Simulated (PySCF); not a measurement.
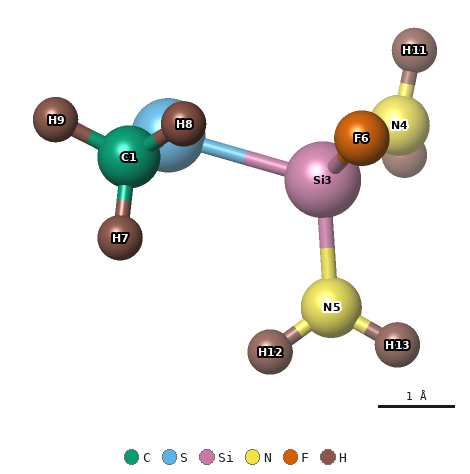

The input geometry of run A (ball-and-stick view, seen at a tilt; atoms are numbered from 1 in the order of the input). Bond lengths as drawn: C–H 1.10 Å, C–S 1.83 Å, F–Si 1.63 Å, H–N 1.01 Å, N–Si 1.70 Å and S–Si 2.13 Å.

**CH₇FN₂SSi: one change and its effect**

System: CH₇FN₂SSi.
Method of run A: GIAO PBE0/6-31G* NMR shielding, non-relativistic, gas phase (PySCF 2.14.0).

The geometry comes from this level: PBE0-D3(BJ)/def2-SVP. Text and figures count atoms from 1; the logs count them from 0 in places.

## The input, run A
```
{"job": {"kind": "nmr", "xc": "PBE0", "basis": "6-31G*", "pop": true}, "charge": 0, "multiplicity": 1}
C      2.194298    -0.827512    -0.015176
S      0.517275    -1.462573    -0.357834
Si    -0.669802     0.166276     0.344384
N     -2.245675    -0.254842     0.833658
N     -0.769374     1.360091    -0.866537
F      0.092444     0.688734     1.691053
H      2.486649    -0.050410    -0.735139
H      2.252349    -0.426485     1.004687
H      2.882200    -1.677406    -0.112786
H     -2.986260    -0.329328     0.147858
H     -2.412189    -0.832061     1.648827
H     -0.126747     1.367399    -1.647380
H     -1.212794     2.257091    -0.707775
```

The first line tells a small driver script what to run in PySCF; the rest is the geometry in Å.

Launched with:
```bash
OMP_NUM_THREADS=1 python <driver script> task.json out
```

Hardware: 1 CPU thread, shared host.

## Output (run A)
```
coarse grid: 11888 points
cycle   1  E = -938.8845850672  dE =  5.126e-01  |g| = 7.237e-01  |ddm| = 3.296e+00
cycle   2  E = -938.8262500928  dE =  5.833e-02  |g| = 9.420e-01  |ddm| = 1.349e+00
cycle   3  E = -938.9872391887  dE = -1.610e-01  |g| = 7.749e-02  |ddm| = 7.665e-01
cycle   4  E = -938.9884960105  dE = -1.257e-03  |g| = 2.599e-02  |ddm| = 1.058e-01
cycle   5  E = -938.9886280165  dE = -1.320e-04  |g| = 8.388e-03  |ddm| = 2.785e-02
cycle   6  E = -938.9886438024  dE = -1.579e-05  |g| = 1.556e-03  |ddm| = 9.716e-03
cycle   7  E = -938.9886444478  dE = -6.454e-07  |g| = 3.729e-04  |ddm| = 2.257e-03
final grid: 106072 points
cycle   8  E = -938.9297669205  dE = -1.345e-05  |g| = 9.544e-03  |ddm| = 1.887e-02
cycle   9  E = -938.9297502001  dE =  1.672e-05  |g| = 1.282e-02  |ddm| = 1.972e-02
cycle  10  E = -938.9297893461  dE = -3.915e-05  |g| = 4.525e-04  |ddm| = 1.112e-02
cycle  11  E = -938.9297893854  dE = -3.927e-08  |g| = 1.880e-04  |ddm| = 5.252e-04
cycle  12  E = -938.9297893915  dE = -6.106e-09  |g| = 5.603e-05  |ddm| = 1.872e-04
cycle  13  E = -938.9297893922  dE = -7.076e-10  |g| = 1.139e-05  |ddm| = 6.516e-05
converged SCF energy = -938.9297893922

GIAO shielding tensors (ppm)
atom      isotropic    diamagn.    paramagn.     s11        s22        s33       span
  0 C      181.088     251.953     -70.865    171.684    173.323    198.259     26.574
  1 S      700.262    1058.749    -358.487    635.038    638.558    827.189    192.151
  2 Si     427.028     879.853    -452.825    413.204    426.945    440.935     27.731
  3 N      237.880     321.067     -83.187    213.606    235.107    264.928     51.321
  4 N      234.922     323.183     -88.261    207.879    228.248    268.639     60.760
  5 F      315.289     471.884    -156.595    262.220    309.173    374.475    112.255
  6 H       30.209      30.992      -0.783     24.589     28.498     37.540     12.951
  7 H       29.765      30.368      -0.603     23.694     29.531     36.069     12.375
  8 H       30.305      29.682       0.623     24.679     27.434     38.802     14.124
  9 H       31.442      28.972       2.470     24.476     27.922     41.927     17.451
 10 H       31.617      28.849       2.768     24.476     27.721     42.653     18.178
 11 H       31.474      31.157       0.318     24.291     29.124     41.007     16.716
 12 H       31.336      29.371       1.965     24.409     26.742     42.857     18.448
```

For run B the input was changed thus:
```diff
-"basis": "6-31G*"
+"basis": "pcSseg-0"
```

What does this change do to the results?

The total energy of run B is 845.8 kcal/mol higher, which measures the change of settings and not a stability. The HOMO goes from −6.66 to −7.00 eV. The dipole moment goes from 1.68 to 1.88 D. Of all shieldings, the largest change is that of Si3, by −79.6 ppm. The SCF takes 12 iterations against 13. The basis functions go from 106 to 76.

## Output (run B)
```
coarse grid: 11888 points
cycle   1  E = -937.4560511010  dE =  4.533e-01  |g| = 6.631e-01  |ddm| = 3.665e+00
cycle   2  E = -937.4260438186  dE =  3.001e-02  |g| = 8.266e-01  |ddm| = 1.685e+00
cycle   3  E = -937.5426338493  dE = -1.166e-01  |g| = 6.115e-02  |ddm| = 8.824e-01
cycle   4  E = -937.5433886035  dE = -7.548e-04  |g| = 2.503e-02  |ddm| = 1.235e-01
cycle   5  E = -937.5435147975  dE = -1.262e-04  |g| = 5.552e-03  |ddm| = 3.072e-02
cycle   6  E = -937.5435217474  dE = -6.950e-06  |g| = 1.026e-03  |ddm| = 8.095e-03
final grid: 106072 points
cycle   7  E = -937.5818550235  dE = -1.251e-05  |g| = 7.387e-03  |ddm| = 2.164e-02
cycle   8  E = -937.5818476716  dE =  7.352e-06  |g| = 9.408e-03  |ddm| = 1.876e-02
cycle   9  E = -937.5818671321  dE = -1.946e-05  |g| = 2.310e-04  |ddm| = 1.061e-02
cycle  10  E = -937.5818671453  dE = -1.312e-08  |g| = 8.945e-05  |ddm| = 5.182e-04
cycle  11  E = -937.5818671472  dE = -1.983e-09  |g| = 2.356e-05  |ddm| = 1.667e-04
cycle  12  E = -937.5818671474  dE = -1.639e-10  |g| = 6.294e-06  |ddm| = 4.794e-05
converged SCF energy = -937.5818671474

GIAO shielding tensors (ppm)
atom      isotropic    diamagn.    paramagn.     s11        s22        s33       span
  0 C      179.004     254.261     -75.257    168.155    169.111    199.745     31.591
  1 S      745.272    1057.465    -312.194    682.559    711.503    841.752    159.193
  2 Si     347.465     874.600    -527.135    332.042    344.195    366.158     34.116
  3 N      248.734     328.313     -79.578    213.841    256.661    275.701     61.860
  4 N      243.540     329.214     -85.673    208.514    242.612    279.495     70.981
  5 F      346.731     475.852    -129.121    287.441    358.840    393.911    106.471
  6 H       31.254      29.987       1.268     25.521     29.050     39.192     13.671
  7 H       30.631      29.321       1.310     24.105     30.231     37.556     13.451
  8 H       30.888      30.381       0.507     24.782     27.807     40.074     15.292
  9 H       32.654      30.992       1.662     25.209     28.211     44.540     19.331
 10 H       32.869      30.892       1.977     25.006     28.296     45.306     20.300
 11 H       32.565      32.179       0.386     25.078     29.572     43.045     17.966
 12 H       32.256      30.993       1.263     24.446     27.204     45.116     20.670
```

## The two runs side by side

| quantity | run A | run B |
| --- | --- | --- |
| outcome | converged | converged |
| total energy (hartree) | −938.929789 | −937.581867 |
| HOMO (eV) | −6.66 | −7.00 |
| LUMO (eV) | 1.11 | 1.15 |
| dipole moment (D) | 1.68 | 1.88 |
| shielding of C1 (ppm) | 181.1 | 179.0 |
| shielding of S2 (ppm) | 700.3 | 745.3 |
| shielding of Si3 (ppm) | 427.0 | 347.5 |
| shielding of N4 (ppm) | 237.9 | 248.7 |
| shielding of N5 (ppm) | 234.9 | 243.5 |
| shielding of F6 (ppm) | 315.3 | 346.7 |
| shielding of H11 (ppm) | 31.6 | 32.9 |
| SCF iterations | 13 | 12 |
| basis functions | 106 | 76 |
| wall time (shared host) | 16 s | 10 s |

Hardware for the timed runs behind this: one thread of Arm Neoverse N1. The machines were shared with other jobs.
